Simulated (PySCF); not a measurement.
**NMR shielding calculation of C₅H₇NO**

System: C₅H₇NO, SMILES CC#CC(=O)NC.
Method: GIAO PBE0/pcSseg-1 NMR shielding, non-relativistic, gas phase (PySCF 2.14.0).

The geometry comes from this level: GFN2-xTB. Figures and captions count atoms from 1; the log counts them from 0 in places.

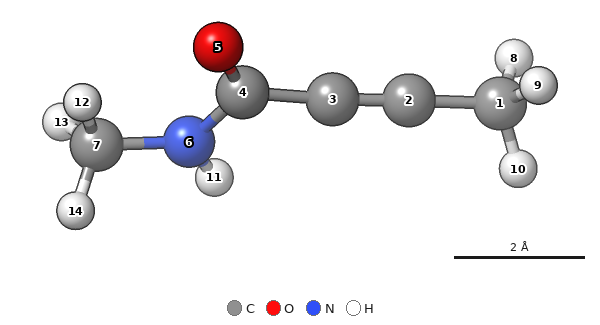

**Figure 1.** The structure as given in the input (ball-and-stick view, seen at a tilt; atoms are numbered from 1 in the order of the input). Bond lengths as drawn: C–C 1.20 to 1.44 Å, C–H 1.09 Å, C–N 1.36 to 1.44 Å, C–O 1.21 Å and H–N 1.01 Å.

Results in brief

- outcome: converged
- total energy: −324.257215 hartree
- HOMO: −7.37 eV
- LUMO: −0.43 eV
- dipole moment: 4.23 D
- isotropic shielding, C: 32.6 to 182.4 ppm
- isotropic shielding, O: −75.2 ppm
- isotropic shielding, N: 138.9 ppm
- isotropic shielding, H: 27.0 to 29.7 ppm
- hardware: 1 CPU thread, shared host
- wall time: 17 s
- peak memory: 0.71 GiB

Input
```
{"job": {"kind": "nmr", "xc": "PBE0", "basis": "pcSseg-1"}, "charge": 0, "multiplicity": 1}
C      3.251942    -0.169896     1.038596
C      1.903981     0.077225     0.587524
C      0.768407     0.252280     0.232408
C     -0.547514     0.571204    -0.271198
O     -0.759588     1.471657    -1.056384
N     -1.512079    -0.242577     0.229944
C     -2.899062    -0.106337    -0.133409
H      3.700395    -0.962104     0.439592
H      3.848201     0.735429     0.931328
H      3.249076    -0.474948     2.084796
H     -1.254693    -0.970279     0.877355
H     -2.969637     0.726935    -0.831444
H     -3.267199    -1.014426    -0.616169
H     -3.512908     0.105364     0.744921
```

The first line tells a small driver script what to run in PySCF; the rest is the geometry in Å.

Launch command:
```bash
OMP_NUM_THREADS=1 python <driver script> task.json out
```

What the program printed
```
coarse grid: 11920 points
cycle   1  E = -324.0558047168  dE =  1.153e+00  |g| = 8.541e-01  |ddm| = 3.669e+00
cycle   2  E = -323.4831820503  dE =  5.726e-01  |g| = 1.877e+00  |ddm| = 3.410e+00
cycle   3  E = -324.1939397009  dE = -7.108e-01  |g| = 2.216e-01  |ddm| = 2.756e+00
cycle   4  E = -324.2044372005  dE = -1.050e-02  |g| = 8.397e-02  |ddm| = 2.773e-01
cycle   5  E = -324.2057460771  dE = -1.309e-03  |g| = 2.891e-02  |ddm| = 6.689e-02
cycle   6  E = -324.2059208328  dE = -1.748e-04  |g| = 8.515e-03  |ddm| = 2.847e-02
cycle   7  E = -324.2059327071  dE = -1.187e-05  |g| = 4.688e-03  |ddm| = 8.189e-03
cycle   8  E = -324.2059376932  dE = -4.986e-06  |g| = 9.952e-04  |ddm| = 3.702e-03
final grid: 115848 points
cycle   9  E = -324.2571838677  dE = -1.226e-05  |g| = 1.240e-02  |ddm| = 5.592e-02
cycle  10  E = -324.2570960991  dE =  8.777e-05  |g| = 2.456e-02  |ddm| = 3.440e-02
cycle  11  E = -324.2572140823  dE = -1.180e-04  |g| = 2.341e-03  |ddm| = 2.453e-02
cycle  12  E = -324.2572152795  dE = -1.197e-06  |g| = 1.828e-04  |ddm| = 1.858e-03
cycle  13  E = -324.2572152842  dE = -4.738e-09  |g| = 1.221e-04  |ddm| = 2.938e-04
cycle  14  E = -324.2572152870  dE = -2.764e-09  |g| = 6.213e-05  |ddm| = 1.337e-04
cycle  15  E = -324.2572152879  dE = -8.840e-10  |g| = 1.142e-05  |ddm| = 5.042e-05
```

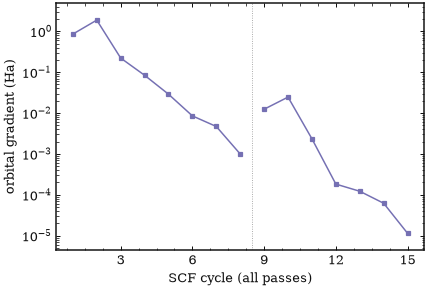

**Figure 2.** Convergence of the self-consistent field: orbital gradient against the SCF cycle. The dotted line marks the change from a coarse to the final integration grid. The first 8 cycles use a coarse grid, the final grid takes over at cycle 9, and the field converges after 15 cycles in all.

```
converged SCF energy = -324.2572152879

GIAO shielding tensors (ppm)
atom      isotropic    diamagn.    paramagn.     s11        s22        s33       span
  0 C      182.374     253.250     -70.876    174.670    175.639    196.813     22.143
  1 C       97.955     267.109    -169.154     16.649     27.411    249.806    233.157
  2 C      105.291     252.718    -147.427     10.475     27.670    277.728    267.254
  3 C       32.553     251.714    -219.160    -62.250     66.608     93.302    155.551
  4 O      -75.159     404.189    -479.348   -386.213   -201.440    362.175    748.388
  5 N      138.942     331.042    -192.100     39.333    155.511    221.981    182.648
  6 C      161.124     242.243     -81.119    131.029    165.469    186.875     55.846
  7 H       29.633      28.934       0.700     24.735     27.746     36.419     11.683
  8 H       29.531      27.370       2.162     24.419     27.750     36.426     12.007
  9 H       29.715      28.840       0.875     24.577     28.000     36.567     11.990
 10 H       26.977      36.595      -9.618     20.423     29.536     30.973     10.551
 11 H       27.252      28.465      -1.213     23.018     27.583     31.154      8.137
 12 H       29.284      27.551       1.733     23.708     27.594     36.550     12.842
 13 H       29.285      27.020       2.265     23.707     27.603     36.545     12.837
```

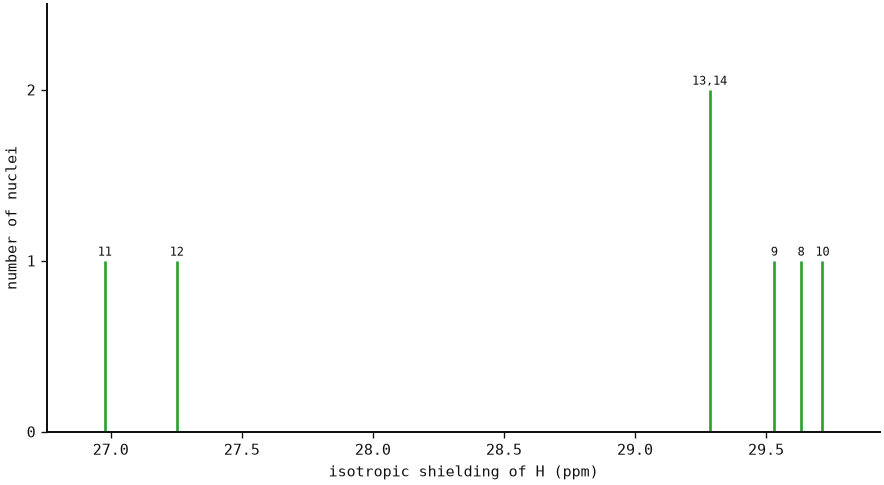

**Figure 3.** Isotropic shieldings of the hydrogen nuclei in this fixed geometry, labelled by atom number; shielding grows to the right, so chemical shift grows to the left. The least shielded is H11 (27.0 ppm), the most shielded H10 (29.7 ppm).

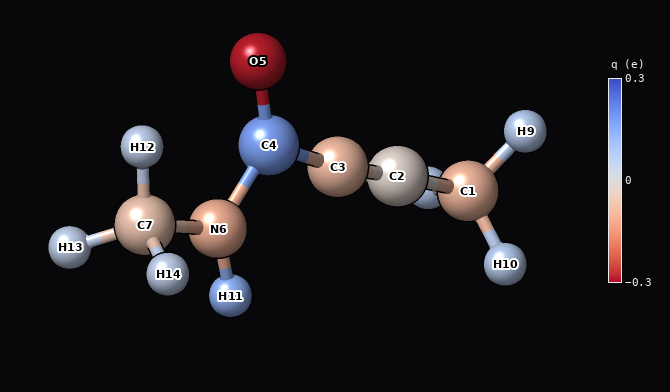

**Figure 4.** Hirshfeld charges, as the colour of each atom (ball-and-stick view, seen at a tilt; atoms are numbered from 1 in the order of the input). By element: C −0.09 to +0.17, O −0.28, N −0.10 and H +0.05 to +0.13 e.

Hardware used: one thread of Arm Neoverse V2. The machine was shared with other jobs.
